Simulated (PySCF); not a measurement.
# C3H6N, charge +1, SMILES `C#CC[NH3+]`: electronic structure

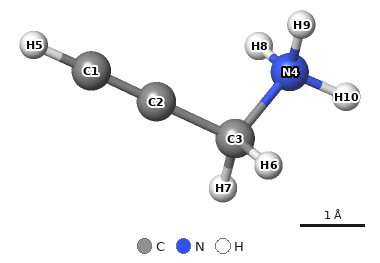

The molecule, with its atoms numbered as below. No frequency check shows the geometry to be a minimum.

Geometry (Å), atoms numbered from 1:

```
C1      -1.9674    0.2635   -0.0001
C2      -0.8506   -0.1658    0.0005
C3       0.5033   -0.6791   -0.0001
N4       1.4835    0.4616   -0.0001
H5      -2.9553    0.6231   -0.0002
H6       0.6696   -1.2918    0.8894
H7       0.6686   -1.2910   -0.8913
H8       1.3331    1.0487   -0.8329
H9       1.3340    1.0480    0.8324
H10      2.4536    0.1205    0.0012
```

Part 1: Bonding charge

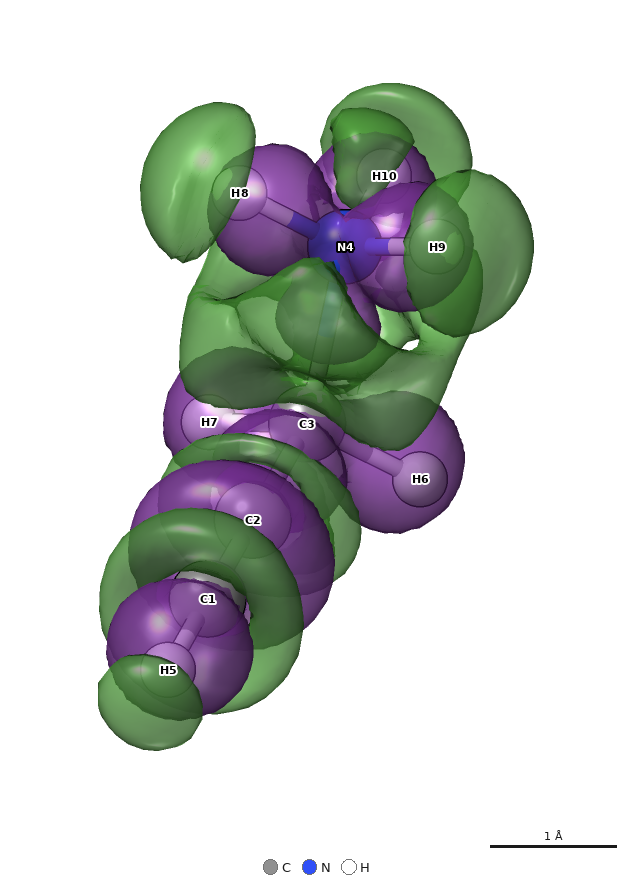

Deformation density (molecule less spherical, spin-averaged free atoms at the same positions), surfaces at ±0.07 e/Å³; purple: gain, green: loss.

Level of theory: PBE0/def2-TZVP (PySCF), at a geometry from GFN2-xTB.

Describe the bonding that the map shows.

Answer. C1–C2: +0.89 e/Å³ at the bond critical point (bond length 1.20 Å, Mayer order 2.7). C1–H5: +0.83 e/Å³ at the bond critical point (bond length 1.05 Å, Mayer order 1.0). N4–H10: +0.83 e/Å³ at the bond critical point (bond length 1.03 Å, Mayer order 0.9). N4–H9 and N4–H8: +0.82 e/Å³ at the bond critical point (bond length 1.03 Å, Mayer order 0.9). C3–H6 and C3–H7: +0.79 e/Å³ at the bond critical point (bond length 1.09 Å, Mayer order 0.9). C2–C3: +0.56 e/Å³ at the bond critical point (bond length 1.45 Å, Mayer order 1.1). C3–N4: +0.14 e/Å³ at the bond critical point (bond length 1.50 Å, Mayer order 0.9). In all, 2.0 electrons gather in the regions of gain relative to the promolecule of neutral atoms (the regions of loss give up this much and the cation's charge besides). A small or negative value marks a very polar bond, one between electron-rich atoms, whose free-atom densities already overlap strongly, a long bond to a heavier atom, or a closed-shell contact such as a hydrogen bond.

Where do the Hirshfeld charges lie?

Answer. The highest Hirshfeld charge is on H10 (+0.22 e), the lowest on C2 (−0.05 e).

```json
{"atom": "C1", "charge (e)": "−0.02"}
{"atom": "C2", "charge (e)": "−0.05"}
{"atom": "C3", "charge (e)": "+0.04"}
{"atom": "N4", "charge (e)": "+0.02"}
{"atom": "H5", "charge (e)": "+0.13"}
{"atom": "H6", "charge (e)": "+0.10"}
{"atom": "H7", "charge (e)": "+0.10"}
{"atom": "H8", "charge (e)": "+0.22"}
{"atom": "H9", "charge (e)": "+0.22"}
{"atom": "H10", "charge (e)": "+0.22"}
```

Part 2: Bond critical points

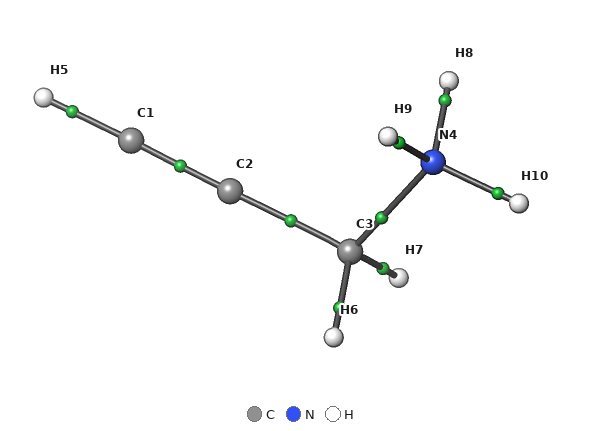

Molecular graph of the electron density (QTAIM): bond paths, bond critical points (green), ring points (magenta, if any); weak paths are dashed.

How many critical points of each kind are there, and does the count close?

Answer. 10 nuclei, 9 bond, 0 ring and 0 cage critical points: 10 − 9 + 0 − 0 = 1, as the Poincaré–Hopf relation requires.

Give the properties at the bond critical points.

Answer.
```csv
bond,length (Å),ρ (a.u.),∇²ρ (a.u.),ε,H (a.u.)
C1–C2,1.197,0.421,−1.21,0.03,−0.616
N4–H10,1.028,0.329,−1.81,0.00,−0.493
N4–H9 (2 alike),1.029,0.328,−1.82,0.00,−0.494
C1–H5,1.051,0.302,−1.20,0.01,−0.331
C3–H6 (2 alike),1.093,0.286,−1.03,0.03,−0.290
C2–C3,1.448,0.281,−0.79,0.03,−0.273
C3–N4,1.504,0.231,−0.52,0.04,−0.254
```

What kind of interaction is N4–H10?

Answer. Shared-shell (covalent): ρ = 0.329, ∇²ρ = −1.81, H = −0.493 a.u.

Part 3: Local ionisation energy

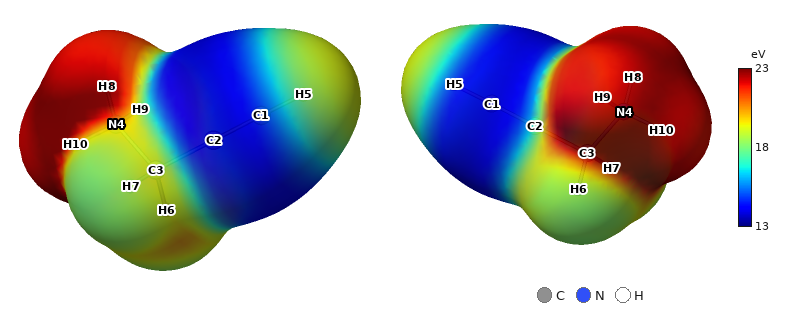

Average local ionisation energy on the surface of electron density 0.001 a.u. (back view left, front view right).

Where are the most loosely bound electrons on this surface?

Answer. The lowest value is 13.8 eV, off the C1–C2 bond (2.1 to 2.2 Å from its atoms), and at like points elsewhere. Further minima include 17.9 eV, 1.3 Å from H7, and at like points elsewhere; 21.9 eV, 1.2 Å from H10. For comparison, the highest occupied orbital lies at −12.8 eV.

What volume does the surface enclose?

Answer. About 84 Å³.

The PySCF run shown took 15 s on 1 thread of Arm Neoverse V2, with other jobs on the host.
